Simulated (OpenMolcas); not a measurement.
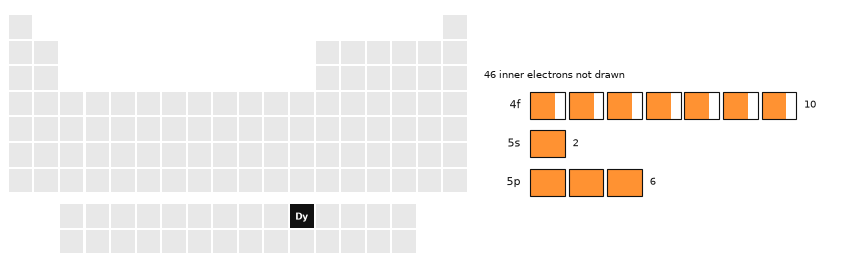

Left, the place of dysprosium in the periodic table; right, the outer shells of the leading configuration of the lowest level: a box for each of the 2l + 1 orbitals, shaded by the share of the shell that is filled, with the electron count at the right.

# Multiconfigurational calculation for Dy²⁺ complex (part 1 of 2)

Dy²⁺ with 6 ligands (Cl; octahedron, 2.82 Å), embedded in NaCl by model potentials and point charges, whose field is part of the energies. Computed at this level: state-averaged CASSCF, active space 10 electrons in the shell 4f, basis ANO-RCC-VDZP on the metal and ANO-RCC-VDZP on the ligands, DKH2 scalar Hamiltonian, spin-orbit coupling by RASSI with atomic mean-field integrals (OpenMolcas).

### Input file
```
&GATEWAY
Basis set
Dy.ANO-RCC-VDZP.
Dy1 0.0 0.0 0.0 Angstrom
End of basis
Basis set
Cl.ANO-RCC-VDZP.
L1 2.820000 0.000000 0.000000 Angstrom
L2 0.000000 2.820000 0.000000 Angstrom
L3 0.000000 0.000000 2.820000 Angstrom
End of basis
Basis set
Na.EMB-AIMP.Barandiaran.6s3p.1s1p.ECP.NaCl.
PseudoCharge
* 3 symmetry-unique lattice sites within 7.6 angstrom
End of basis
Basis set
Na.EMB-AIMP.Barandiaran.0s.0s.ECP.NaCl.
PseudoCharge
* 18 symmetry-unique lattice sites within 7.6 angstrom
End of basis
Basis set
Cl.EMB-AIMP.Barandiaran.0s.0s.ECP.NaCl.
PseudoCharge
* 16 symmetry-unique lattice sites within 7.6 angstrom
End of basis
Symmetry
XYZ
AngMom=0.0 0.0 0.0
AMFI
RICD
XField
1058 Angstrom 0
* Evjen-weighted lattice charges
&SEWARD
&RASSCF
FileOrb=start.orb
Symmetry=1
Spin=5
nActEl=10 0 0
Inactive=42 39
Ras2=0 7
CIRoot=35 35 1
SDav=35
CIMx=300
Iter=150 100
PrWF=0.3
OrbListing=Nothing
MaxOrb=0
LevShft=1.0
>>> COPY $Project.JobIph JOB001
&RASSCF
FileOrb=start.orb
Symmetry=1
Spin=3
nActEl=10 0 0
Inactive=42 39
Ras2=0 7
CIRoot=162 162 1
SDav=210
CIMx=300
Iter=150 100
PrWF=0.3
OrbListing=Nothing
MaxOrb=0
CIOnly
LevShft=1.0
>>> COPY $Project.JobIph JOB002
&RASSCF
FileOrb=start.orb
Symmetry=1
Spin=1
nActEl=10 0 0
Inactive=42 39
Ras2=0 7
CIRoot=162 162 1
SDav=196
CIMx=300
Iter=150 100
PrWF=0.3
OrbListing=Nothing
MaxOrb=0
CIOnly
LevShft=1.0
>>> COPY $Project.JobIph JOB003
&RASSI
NrOfJobIphs=3 33 106 31
1 2 3 4 5 6 7 8 9 10 11 12 13 14 15 16 17 18 19 20 21 22 23 24 25 26 27
28 29 30 31 32 33
1 2 3 4 5 6 7 8 9 10 11 12 13 14 15 16 17 18 19 20 21 22 23 24 25 26 27
28 29 30 31 32 33 34 35 36 37 38 39 40 41 42 43 44 45 46 47 48 49 50 51
52 53 54 55 56 57 58 59 60 61 62 63 64 65 66 67 68 69 70 71 72 73 74 75
76 77 78 79 80 81 82 83 84 85 86 87 88 89 90 91 92 93 94 95 96 97 98 99
100 101 102 103 104 105 106
1 2 3 4 5 6 7 8 9 10 11 12 13 14 15 16 17 18 19 20 21 22 23 24 25 26 27
28 29 30 31
IphNames
JOB001
JOB002
JOB003
EJob
SpinOrbit
DIPRint=1.0
SOCoupling=1000.0
Subsets=2
Property=9
'ANGMOM' 1 'ANGMOM' 2 'ANGMOM' 3 'MLTPL  1' 1 'MLTPL  1' 2 'MLTPL  1' 3
'AMFI' 1 'AMFI' 2 'AMFI' 3
SOProperty=3
'ANGMOM' 1 'ANGMOM' 2 'ANGMOM' 3
```

The file start.orb holds starting orbitals from an earlier step. A driver script formed the levels outside the program, from RASSI's spin-orbit matrix and the active-space energies, averaged over the components of each term or state.

Launched with:
```bash
OMP_NUM_THREADS=1 MOLCAS_MEM=2457 MOLCAS_PROJECT=a pymolcas a.inp > a.log  # once for each step of the input, in one work folder
```

### Output (extracts)
```
--- SEWARD ---
Basis set label: DY.ANO-RCC...7S6P4D2F1G.

      Electronic valence basis set:
      ------------------
      Associated Effective Charge  66.000000 au
      Associated Actual Charge     66.000000 au
      Nuclear Model: Point charge

      Shell  nPrim  nBasis  Cartesian Spherical Contaminant
         s      25       7        X
         p      22       6        X
         d      15       4                 X
         f      11       2                 X
         g       4       1                 X
                  Relativistic Douglas-Kroll-Hess integrals:
                    - DKH order of Hamiltonian: 2
                    - DKH order of Properties : 0
                  Atomic mean-field integrals
--- RASSCF ---
Wave function specifications:
      -----------------------------

      Number of closed shell electrons         162
      Number of electrons in active shells      10
      Max number of holes in RAS1 space          0
      Max nr of electrons in RAS3 space          0
      Number of inactive orbitals               81
      Number of active orbitals                  7
      Number of secondary orbitals             112
      Spin quantum number                      2.0
      State symmetry                             1
Orbital specifications:
      -----------------------

      Symmetry species                           1   2
                                                ag  au
      Frozen orbitals                            0   0
      Inactive orbitals                         42  39
      Active orbitals                            0   7
      RAS1 orbitals                              0   0
      RAS2 orbitals                              0   7
      RAS3 orbitals                              0   0
      Secondary orbitals                        60  52
      Deleted orbitals                           0   0
      Number of basis functions                102  98
      Number of CSFs                            35
      Number of root(s) required                35
      Iter CI   SX   CI       RASSCF       Energy    max ROT     max BLB   max BLB  Level Ln srch  Step   QN
          iter iter root      energy       change     param      element    value   shift minimum  type update
 Nr of preliminary CI iterations:   1
      Total energies have been shifted. Add               -14000.00 au
        1   1   11    0  -914.03366176    0.00E+00  -4.75E-02   39  87 2  1.90E-01*  0.69   0.00    SX    NO
        2   1   11    0  -914.25046890   -2.17E-01* -2.83E-02   42  45 1  8.90E-02*  0.80   0.00    SX    NO
        3   1   12    0  -914.28741029   -3.69E-02*  1.73E-02   43  50 2 -7.65E-02*  0.61   0.00    SX    NO
        4   1   11    0  -914.29752725   -1.01E-02*  1.49E-02   41  48 2  7.05E-02*  0.73   0.00    SX    NO
        5   1   12    0  -914.30130523   -3.78E-03* -1.27E-02   43  50 2 -6.11E-02*  0.60   0.59    SX   YES
        6   1   11    0  -914.30364149   -2.34E-03*  9.88E-03   41  48 2  4.90E-02*  0.70   0.58    SX   YES
        7   1   11    0  -914.30498027   -1.34E-03* -8.02E-03   43  50 2 -3.78E-02*  0.62   0.58    SX   YES
        8   1   11    0  -914.30553955   -5.59E-04* -3.53E-03   43  50 2  3.22E-02*  0.68   0.55    LS   YES
        9   1    9    0  -914.30668346   -1.14E-03*  1.80E-03   42  45 1  4.15E-03*  0.65   1.02    QN   YES
       10   1    9    0  -914.30675457   -7.11E-05*  1.46E-03   42  45 1  1.85E-03*  0.65   1.82    LS   YES
       11   1    8    0  -914.30677268   -1.81E-05* -1.09E-04   43  50 2 -6.08E-04*  0.65   1.01    QN   YES
       12   1    7    0  -914.30677434   -1.66E-06* -5.33E-05   33  44 1  1.63E-04*  0.65   1.49    LS   YES
       13   1    7    0  -914.30677453   -1.89E-07*  6.30E-05   45  52 2  2.84E-04*  0.65   0.98    QN   YES
       14   1    7    0  -914.30677480   -2.67E-07* -3.47E-05   43  50 2  8.34E-05   0.65   1.55    LS   YES
       15   1    6    0  -914.30677484   -4.08E-08* -2.15E-05   33  44 1  3.71E-05   0.65   1.20    QN   YES
       16   1    5    0  -914.30677486   -2.33E-08* -1.95E-05   33  44 1  1.91E-05   0.65   1.89    QN   YES
       17   1    5    0  -914.30677487   -8.26E-09   1.70E-06   15  57 1 -3.89E-06   0.65   1.05    QN   YES
      Convergence after 17 iterations
       18   1    5    0  -914.30677487   -2.69E-10   1.70E-06   15  57 1 -1.72E-06   0.65   1.05    QN   YES
      Natural orbitals and occupation numbers for root  1
      sym 2:   1.161795   1.000000   1.838205   1.161795   1.161795   1.838205   1.838205
      Natural orbitals and occupation numbers for root  2
      sym 2:   1.701658   1.450792   1.581987   1.284130   1.414988   1.023059   1.543385
      Natural orbitals and occupation numbers for root  3
      sym 2:   1.040034   1.194626   1.444036   1.387299   1.544187   1.795237   1.594581
::    RASSCF root number  1 Total energy: -14914.38163317
::    RASSCF root number  2 Total energy: -14914.38148119
::    RASSCF root number  3 Total energy: -14914.38148119
::    RASSCF root number  4 Total energy: -14914.38148119
::    RASSCF root number  5 Total energy: -14914.38135568
::    RASSCF root number  6 Total energy: -14914.38135568
::    RASSCF root number  7 Total energy: -14914.38112086
::    RASSCF root number  8 Total energy: -14914.38112086
::    RASSCF root number  9 Total energy: -14914.38112086
::    RASSCF root number 10 Total energy: -14914.38108544
::    RASSCF root number 11 Total energy: -14914.38103329
::    RASSCF root number 12 Total energy: -14914.38103329
::    RASSCF root number 13 Total energy: -14914.38103329
::    RASSCF root number 14 Total energy: -14914.30688993
::    RASSCF root number 15 Total energy: -14914.30688993
::    RASSCF root number 16 Total energy: -14914.30688993
::    RASSCF root number 17 Total energy: -14914.30677586
::    RASSCF root number 18 Total energy: -14914.30669707
::    RASSCF root number 19 Total energy: -14914.30669707
::    RASSCF root number 20 Total energy: -14914.30669707
::    RASSCF root number 21 Total energy: -14914.30668583
::    RASSCF root number 22 Total energy: -14914.26467345
::    RASSCF root number 23 Total energy: -14914.26467345
::    RASSCF root number 24 Total energy: -14914.26467345
::    RASSCF root number 25 Total energy: -14914.26426391
::    RASSCF root number 26 Total energy: -14914.26426391
::    RASSCF root number 27 Total energy: -14914.26394419
::    RASSCF root number 28 Total energy: -14914.26394419
::    RASSCF root number 29 Total energy: -14914.26394419
::    RASSCF root number 30 Total energy: -14914.26351895
--- RASSCF ---
Wave function specifications:
      -----------------------------

      Number of closed shell electrons         162
      Number of electrons in active shells      10
      Max number of holes in RAS1 space          0
      Max nr of electrons in RAS3 space          0
      Number of inactive orbitals               81
      Number of active orbitals                  7
      Number of secondary orbitals             112
      Spin quantum number                      1.0
      State symmetry                             1
Orbital specifications:
      -----------------------

      Symmetry species                           1   2
                                                ag  au
      Frozen orbitals                            0   0
      Inactive orbitals                         42  39
      Active orbitals                            0   7
      RAS1 orbitals                              0   0
      RAS2 orbitals                              0   7
      RAS3 orbitals                              0   0
      Secondary orbitals                        60  52
      Deleted orbitals                           0   0
      Number of basis functions                102  98
      Number of CSFs                           210
      Number of root(s) required               162
      Iter CI   SX   CI       RASSCF       Energy    max ROT     max BLB   max BLB  Level Ln srch  Step   QN
          iter iter root      energy       change     param      element    value   shift minimum  type update
 Nr of preliminary CI iterations:   1
        1   1    0    0-14914.20596421    0.00E+00   0.00E+00   41  48 2 -8.57E-03*  0.00   0.00    SX    NO
      Natural orbitals and occupation numbers for root  1
      sym 2:   1.408884   1.410555   1.440884   1.425815   1.444408   1.442165   1.427288
      Natural orbitals and occupation numbers for root  2
      sym 2:   1.440591   1.425735   1.434802   1.414962   1.438805   1.427582   1.417524
      Natural orbitals and occupation numbers for root  3
      sym 2:   1.440580   1.425791   1.412044   1.426954   1.415163   1.442925   1.436543
::    RASSCF root number  1 Total energy: -14914.29304751
::    RASSCF root number  2 Total energy: -14914.29304751
::    RASSCF root number  3 Total energy: -14914.29304751
::    RASSCF root number  4 Total energy: -14914.29303483
::    RASSCF root number  5 Total energy: -14914.29303483
::    RASSCF root number  6 Total energy: -14914.29303483
::    RASSCF root number  7 Total energy: -14914.29290930
::    RASSCF root number  8 Total energy: -14914.29287225
::    RASSCF root number  9 Total energy: -14914.29287225
::    RASSCF root number 10 Total energy: -14914.29287225
::    RASSCF root number 11 Total energy: -14914.29285044
::    RASSCF root number 12 Total energy: -14914.29285043
::    RASSCF root number 13 Total energy: -14914.29281056
::    RASSCF root number 14 Total energy: -14914.29281056
::    RASSCF root number 15 Total energy: -14914.29281056
::    RASSCF root number 16 Total energy: -14914.26834815
::    RASSCF root number 17 Total energy: -14914.26834815
::    RASSCF root number 18 Total energy: -14914.26834815
::    RASSCF root number 19 Total energy: -14914.26829885
::    RASSCF root number 20 Total energy: -14914.26829885
::    RASSCF root number 21 Total energy: -14914.26829885
::    RASSCF root number 22 Total energy: -14914.26822214
::    RASSCF root number 23 Total energy: -14914.26822214
::    RASSCF root number 24 Total energy: -14914.26819828
::    RASSCF root number 25 Total energy: -14914.26819828
::    RASSCF root number 26 Total energy: -14914.26819828
::    RASSCF root number 27 Total energy: -14914.25899523
::    RASSCF root number 28 Total energy: -14914.25899523
::    RASSCF root number 29 Total energy: -14914.25899523
::    RASSCF root number 30 Total energy: -14914.25886338
--- RASSCF ---
Wave function specifications:
      -----------------------------

      Number of closed shell electrons         162
      Number of electrons in active shells      10
      Max number of holes in RAS1 space          0
      Max nr of electrons in RAS3 space          0
      Number of inactive orbitals               81
      Number of active orbitals                  7
      Number of secondary orbitals             112
      Spin quantum number                      0.0
      State symmetry                             1
Orbital specifications:
      -----------------------

      Symmetry species                           1   2
                                                ag  au
      Frozen orbitals                            0   0
      Inactive orbitals                         42  39
      Active orbitals                            0   7
      RAS1 orbitals                              0   0
      RAS2 orbitals                              0   7
      RAS3 orbitals                              0   0
      Secondary orbitals                        60  52
      Deleted orbitals                           0   0
      Number of basis functions                102  98
      Number of CSFs                           196
      Number of root(s) required               162
      Iter CI   SX   CI       RASSCF       Energy    max ROT     max BLB   max BLB  Level Ln srch  Step   QN
          iter iter root      energy       change     param      element    value   shift minimum  type update
 Nr of preliminary CI iterations:   1
        1   1    0    0-14914.13110327    0.00E+00   0.00E+00   44  51 2 -1.48E-02*  0.00   0.00    SX    NO
      Natural orbitals and occupation numbers for root  1
      sym 2:   1.688696   1.127130   1.287550   1.307298   1.287956   1.651602   1.649767
      Natural orbitals and occupation numbers for root  2
      sym 2:   1.287193   1.126903   1.691210   1.288210   1.307645   1.651582   1.647257
      Natural orbitals and occupation numbers for root  3
      sym 2:   1.307868   1.126753   1.651133   1.288115   1.287226   1.646143   1.692761
::    RASSCF root number  1 Total energy: -14914.23907425
::    RASSCF root number  2 Total energy: -14914.23907425
::    RASSCF root number  3 Total energy: -14914.23907425
::    RASSCF root number  4 Total energy: -14914.23902772
::    RASSCF root number  5 Total energy: -14914.23902772
::    RASSCF root number  6 Total energy: -14914.23896655
::    RASSCF root number  7 Total energy: -14914.23896655
::    RASSCF root number  8 Total energy: -14914.23896655
::    RASSCF root number  9 Total energy: -14914.23892839
::    RASSCF root number 10 Total energy: -14914.23892839
::    RASSCF root number 11 Total energy: -14914.23892839
::    RASSCF root number 12 Total energy: -14914.23875821
::    RASSCF root number 13 Total energy: -14914.23866754
::    RASSCF root number 14 Total energy: -14914.23866754
::    RASSCF root number 15 Total energy: -14914.23866754
::    RASSCF root number 16 Total energy: -14914.23864661
::    RASSCF root number 17 Total energy: -14914.23864661
::    RASSCF root number 18 Total energy: -14914.22303617
::    RASSCF root number 19 Total energy: -14914.22303617
::    RASSCF root number 20 Total energy: -14914.22303617
::    RASSCF root number 21 Total energy: -14914.22229159
::    RASSCF root number 22 Total energy: -14914.22229159
::    RASSCF root number 23 Total energy: -14914.21077178
::    RASSCF root number 24 Total energy: -14914.21050338
::    RASSCF root number 25 Total energy: -14914.21050338
::    RASSCF root number 26 Total energy: -14914.21050338
::    RASSCF root number 27 Total energy: -14914.21028284
::    RASSCF root number 28 Total energy: -14914.21028284
::    RASSCF root number 29 Total energy: -14914.20999322
::    RASSCF root number 30 Total energy: -14914.20999322
```

(Continued in part 2.) Outcome of the run: converged.

Time and hardware: the OpenMolcas run behind this (19 atoms in its input) needed 2.4 min on one thread of Arm Neoverse V1. The host was shared with other jobs.
